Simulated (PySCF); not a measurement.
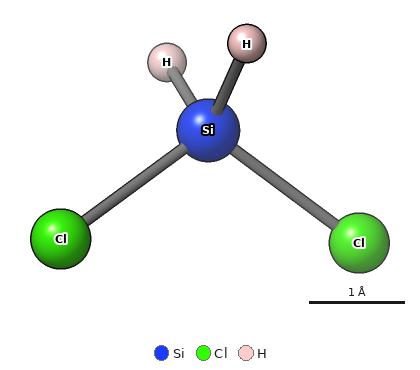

Fig. 1: The structure as given in the input (ball-and-stick view, seen at a tilt). Bond lengths as drawn: Cl–Si 2.04 Å and H–Si 1.48 Å.

# SiH₂Cl₂: frequency calculation

SiH₂Cl₂, computed with RKS PBE0-D4/def2-TZVP, density fitting (PySCF 2.14.0).

The geometry comes from this level: PBE0-D4/def2-TZVP.

**Input**
```python
import json, numpy as np
from pyscf import gto, scf, dft, mp, cc
EV, BOHR = 27.211386245988, 0.529177210903
mol = gto.M(atom="""
Si -0.773919 0.647018 -0.415123
Cl 0.531388 -0.355605 -1.620646
Cl -1.982650 -0.674565 0.562157
H -1.616302 1.516132 -1.258944
H 0.000934 1.402624 0.587589
""", basis="def2-tzvp", charge=0, spin=0, max_memory=8670, verbose=0)
def mean_field(mol, dm=None):
    mf = dft.RKS(mol, xc="pbe0").density_fit()
    mf.conv_tol = 1e-9; mf.grids.level = 4
    mf.kernel(dm0=dm)
    if not mf.converged: mf = mf.newton().run(mf.mo_coeff, mf.mo_occ)
    assert mf.converged
    return mf
def d4(mol):
    from pyscf.dispersion.dftd4 import DFTD4Dispersion
    real = gto.M(atom=[(mol.atom_pure_symbol(i), mol.atom_coord(i)) for i in range(5)], unit='B', charge=mol.charge, spin=None, basis='def2-svp', verbose=0)
    r = DFTD4Dispersion(real, xc="pbe0", atm=True).get_dispersion(grad=True); return r["energy"], r["gradient"]
def energy_and_gradient(mol, dm=None):
    mf = mean_field(mol, dm); e, g = d4(mol)
    return mf, (mf.e_tot + e) * EV, (mf.nuc_grad_method().kernel()[:5] + g) * EV / BOHR
out = {}
from pyscf.hessian import thermo
mf = mean_field(mol); n = mol.natm; h = mf.Hessian().kernel(); x0 = mol.atom_coords()
for i in range(n):
    for a in range(3):
        g = []
        for s in (1, -1):
            x = x0.copy(); x[i, a] += s * 0.005; g.append(d4(mol.set_geom_(x, unit='B', inplace=False))[1])
        h[i, :, a, :] += (g[0] - g[1]) / 0.01
for i in range(n): h[i, i] -= h[i].sum(0)  # translational sum rule: the analytic Hessian lacks the grid's response
w = thermo.harmonic_analysis(mol, h, imaginary_freq=False)['freq_wavenumber']; r = w[w > 0] * 1.239842e-4; T = [298.15, 498.15, 698.15, 898.15]
print("Vibrations: " + " ".join(f"{a:.2f}" for a in w) + f" cm⁻¹, zero-point energy {r.sum() / 2:.6f} eV")
A = [r.sum() / 2 + 8.617333e-5 * t * np.log(1 - np.exp(-r / 8.617333e-5 / t)).sum() for t in T]
out.update(energy=(mf.e_tot + d4(mol)[0]) * EV, converged=True, hessian=(h.transpose(0, 2, 1, 3).reshape(3 * n, -1) * EV / BOHR**2).round(5).tolist(), temperatures=T, free_energy=A)
out['s2'] = mf.spin_square()[0]; out['nelec'] = mol.nelec
print(f"Total energy {out['energy']:.6f} eV, <S^2> {out['s2']:.4f}")
json.dump(out, open("out.json", "w"), default=float)
```

Command:
```bash
OMP_NUM_THREADS=4 python run.py
```

**The program's output**
```
Vibrations: 185.41 529.29 591.92 593.37 706.49 870.19 949.71 2268.04 2282.57 cm⁻¹, zero-point energy 0.556502 eV
Total energy -32947.753290 eV, <S^2> 0.0000
```

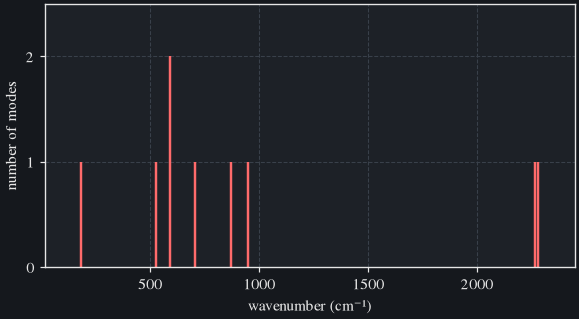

Fig. 2: Harmonic vibrational wavenumbers from the force constants; neighbouring modes closer than 10 cm⁻¹ are counted in one stick. 9 modes from 185 to 2283 cm⁻¹, none imaginary.

**Summary**

```tsv
quantity	value
outcome	converged
total energy	−32947.7533 eV
hardware	4 threads of Arm Neoverse V2, 23 GiB of memory available, shared host
wall time	55 s (CPU time 3.3 min)
peak memory	1.6 GiB
```
